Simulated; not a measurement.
A series of calculations on CH6GaN

Part 1: Relaxation

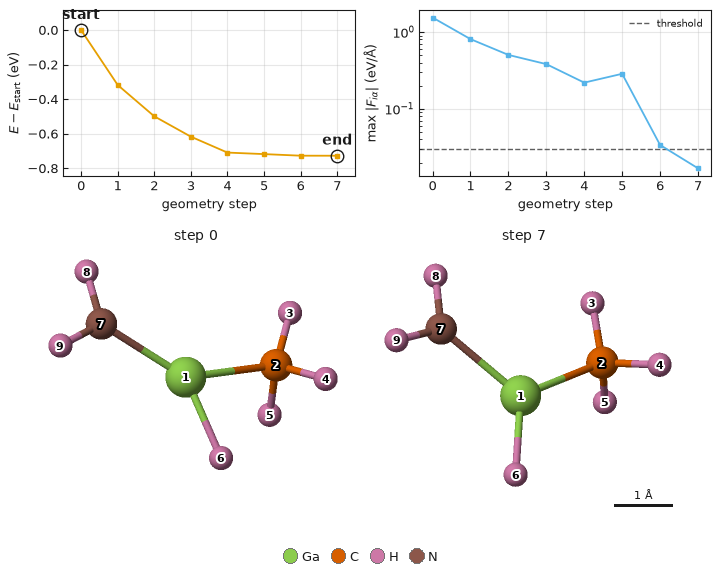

First and last geometry of a relaxation of CH$_{6}$GaN, with the history of the run. The picture is a ball-and-stick view, seen at a tilt.

The run was meant to prepare an end point of a later path (reaction) calculation, from a guessed geometry; whether the relaxed structure still is that end point isn't judged here.

All numbers below come from RKS PBE-D4/def2-SVP.

Input
```yaml
crystal:
  periodic: [false, false, false]
  atoms:
    - { symbol: Ga, position_ang: [0.219224, 0.100511, -0.018391] }
    - { symbol: C, position_ang: [1.003614, -0.111023, 1.765781] }
    - { symbol: H, position_ang: [0.44955, -0.433659, 2.671891] }
    - { symbol: H, position_ang: [1.860295, -0.800207, 1.604202] }
    - { symbol: H, position_ang: [1.436163, 0.896705, 1.947222] }
    - { symbol: H, position_ang: [1.675064, 0.473501, -0.434515] }
    - { symbol: "N", position_ang: [-1.38072, -0.04552, -0.846112] }
    - { symbol: H, position_ang: [-2.25382, -0.240726, -0.356234] }
    - { symbol: H, position_ang: [-1.52447, 0.160417, -1.836144] }
basis:
  gaussian: { orbitals: def2-SVP }
hamiltonian:
  xc: pbe
  dispersion: d4
relax:
  f_tol: 0.03
  max_steps: 50
```

Run as
```bash
dft run input.yaml --threads 2 --pin off --max-ram 3072MiB --backend cpu --events-out ev --progress --plain --runs-dir out
```

### Read the history and describe the run.

It converged. The energy falls by 0.727 eV in 7 geometry steps. The largest force component goes from 1.5 to 0.017 eV/Å. H6 moves most after the best rigid fit: 0.85 Å. Largest moves by element: H 0.85 Å, Ga 0.35 Å, N 0.25 Å, C 0.06 Å. Some distances before and after: Ga1–N7 1.807 → 1.829 Å, Ga1–H6 1.559 → 1.577 Å, Ga1–C2 1.960 → 1.974 Å. Bond angles that change, for instance: C2–Ga1–H6 84.0° → 127.0°, C2–Ga1–N7 139.7° → 117.9°, H6–Ga1–N7 136.4° → 115.0°. Cost: 17 s on 2 threads of Intel(R) Xeon(R) Platinum 8259CL CPU @ 2.50GHz (Skylake/Cascade Lake), on a shared host, peak memory 0.15 GiB.

Part 2: Relaxation

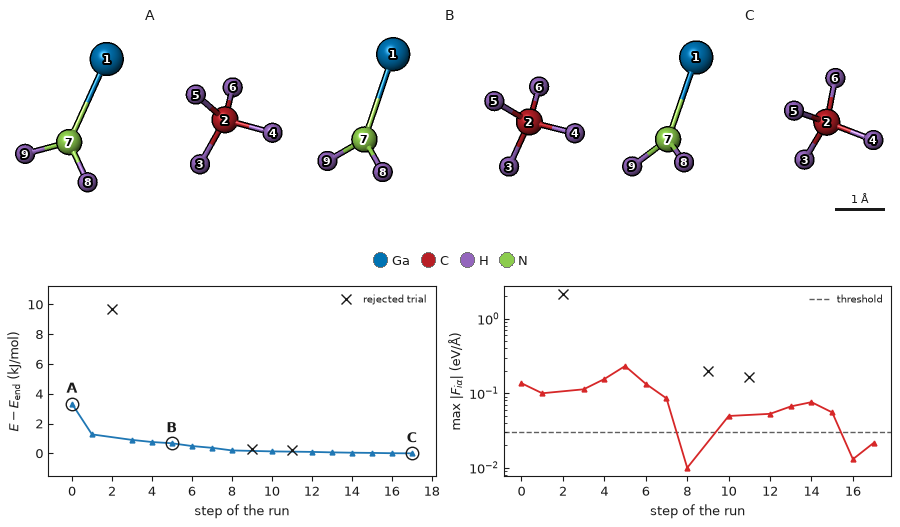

Frames of a relaxation of CH$_{6}$GaN, marked on the history of the run. A ball-and-stick model, seen at a tilt.

The run was meant to prepare an end point of a later path (reaction) calculation, from a guessed geometry; whether the relaxed structure still is that end point isn't judged here.

Method: RKS PBE-D4/def2-SVP.

The input:
```yaml
crystal:
  periodic: [false, false, false]
  atoms:
    - { symbol: Ga, position_ang: [0.248901, 0.766625, -1.317839] }
    - { symbol: C, position_ang: [1.3188, -0.146484, 1.53888] }
    - { symbol: H, position_ang: [0.356344, -0.689966, 1.504635] }
    - { symbol: H, position_ang: [1.904758, -0.49872, 2.409555] }
    - { symbol: H, position_ang: [1.137315, 0.940547, 1.637659] }
    - { symbol: H, position_ang: [1.895627, -0.345276, 0.613278] }
    - { symbol: "N", position_ang: [-1.431321, 0.122509, -0.73999] }
    - { symbol: H, position_ang: [-1.667198, -0.283013, 0.174232] }
    - { symbol: H, position_ang: [-2.278326, 0.133778, -1.32271] }
basis:
  gaussian: { orbitals: def2-SVP }
hamiltonian:
  xc: pbe
  dispersion: d4
relax:
  f_tol: 0.03
  max_steps: 50
```

Launched with:
```bash
dft run input.yaml --threads 2 --pin off --max-ram 3072MiB --backend cpu --events-out ev --progress --plain --runs-dir out
```

Question: Describe the path.

Answer: Over 14 accepted moves (17 points after the start) the energy falls by 3.33 kJ/mol. Largest force component: 0.14 eV/Å at the start, 0.022 eV/Å at the end. The line search rejected the trial steps at points 2, 9, 11 of the run, counted from 0. The forces were under the threshold at step 8 (counted from 0), but the run went on from there. H8 moves most after the best rigid fit: 0.58 Å. Largest moves by element: H 0.58 Å, Ga 0.52 Å, N 0.07 Å, C 0.06 Å. Among the angles between lasting bonds that change: Ga1–N7–H8 127.6° → 125.4°. From step 0 to 5: Ga1 moves most (0.33 Å), energy −2.65 kJ/mol. From step 5 to 17: Ga1 moves most (0.31 Å), energy −0.68 kJ/mol.

Limits of the set-up: the start holds two separate molecules, 2.5 Å apart at their closest, whose relative position is a soft coordinate.

Part 3: Path

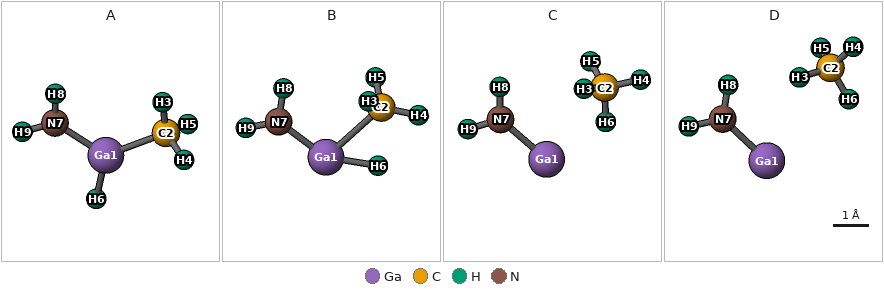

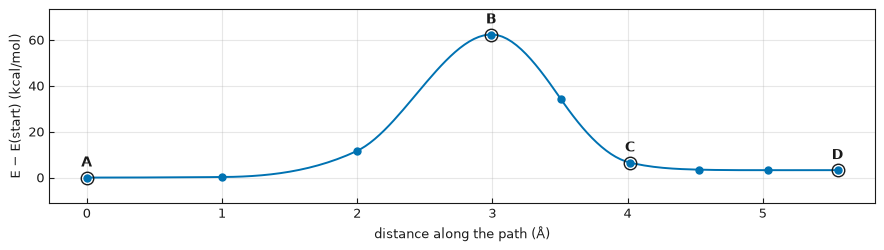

A nudged-elastic-band calculation for CH₆GaN. Images are numbered from 0 (start) to 8 (end). Frames A to D are images 0, 3, 5, 8. Style: ball-and-stick. Shown from a free direction.

Method: RKS PBE-D4/def2-SVP. Run with 7 movable images; climbing image; force threshold 0.05 eV/Å; iteration limit 60; starting path through a guess of the saddle point.

Question: Read off the barrier and say what moves.

Answer: Breaking: Ga1–C2 (1.97 → 2.31 at the top → 3.66 Å), Ga1–H6 (1.58 → 1.54 at the top → 3.26 Å). Forming: C2–H6 (3.18 → 1.87 at the top → 1.11 Å). Forward barrier 62.4 kcal/mol, backward barrier 59.1 kcal/mol, with image 3 at the top; the reaction energy is +3.2 kcal/mol. The band converged in 20 iterations. The largest component of the band force went from 18 to 0.032 eV/Å. The climbing image converged on the top of the path. Its vibrational analysis gives one imaginary mode (1104i cm⁻¹), as a transition state must have.

The run took 4.3 min on 2 threads of Intel(R) Xeon(R) Platinum 8259CL CPU @ 2.50GHz (Skylake/Cascade Lake), on a shared host, peak memory 0.15 GiB.
